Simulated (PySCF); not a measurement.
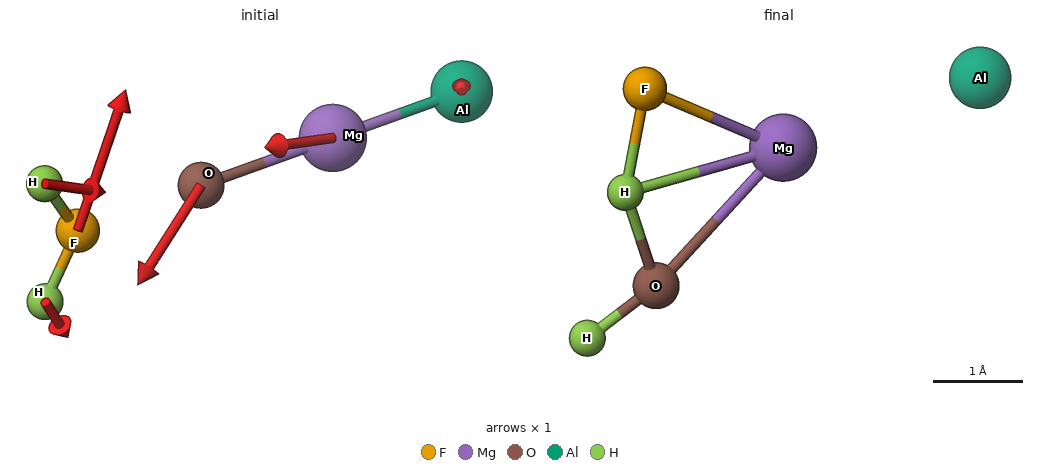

The structure of MgAlH$_{2}$OF before (left) and after (right) a relaxation, at one scale. The red arrows give the displacements, at their true length.

The picture is a ball-and-stick view, seen from a free direction.

All numbers below come from PySCF 2.14.0, RKS PBE-D4/def2-SVP, density fitting. 

### What changed between the two?

The relaxation stopped without meeting its thresholds, so the last structure isn't shown to be converged. After 89 geometry steps the energy has fallen by 16.202 eV. The F atom moves most after the best rigid fit: 1.71 Å. Largest moves by element: F 1.71 Å, O 1.35 Å, Mg 1.14 Å, H 0.93 Å, Al 0.24 Å. Among the contacts that change: F–H 0.910 → 3.042 Å, H–Mg 3.993 → 2.022 Å, F–Mg 3.463 → 1.999 Å, H–O 2.266 → 0.978 Å. New bonds form, among them: F–Mg (3.46 → 2.00 Å), H–Mg (3.99 → 2.02 Å), H–O (2.27 → 0.98 Å). Bonds break, among them: Al–Mg (1.75 → 2.99 Å), F–H (0.91 → 3.04 Å).

Run time: the PySCF run behind this (6 atoms in its input) lasted 10 min of wall time on 2 threads of Arm Neoverse V1. The host was shared with other jobs.
